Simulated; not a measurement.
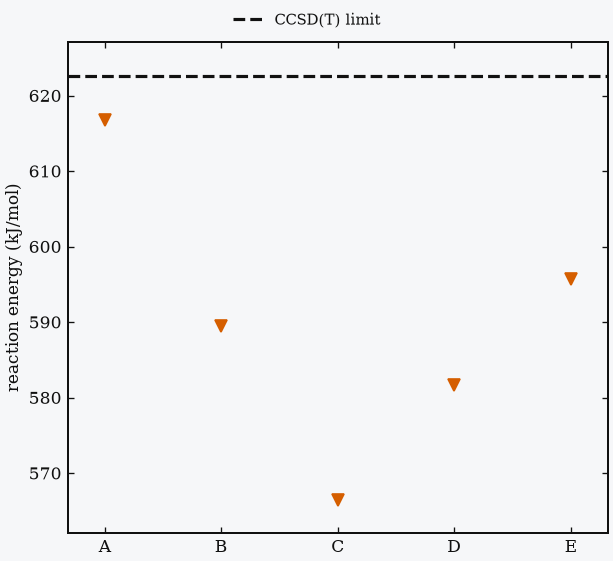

Electronic reaction energy of C₂H₇BO (BOCC) → BH₂ ([BH2]) [doublet] + C₂H₅O (CC[O]) [doublet] (SMILES in brackets) at several levels (functionals in def2-TZVPP unless a basis is named), isolated molecules at PBE0-D4 triple-zeta geometries, minima by their frequencies, no zero-point or thermal terms. The line is frozen-core CCSD(T) at the basis limit (MP2 extrapolated from triple and quadruple zeta, plus CCSD(T) less MP2 in a smaller set). No dispersion term is added to revPBE and r2SCAN. The limit lies 13.0 kJ/mol from CCSD(T)/def2-TZVPP, so the line itself is uncertain by a part of that.

Question: The letters stand for BLYP-D4, PBE0-D4, r2SCAN, revPBE and ωB97M-V. Which is which?

Answer: A: ωB97M-V (616.8 kJ/mol); B: BLYP-D4 (589.4 kJ/mol); C: revPBE (566.5 kJ/mol); D: r2SCAN (581.7 kJ/mol); E: PBE0-D4 (595.6 kJ/mol).

Note: one conformer of each flexible molecule.
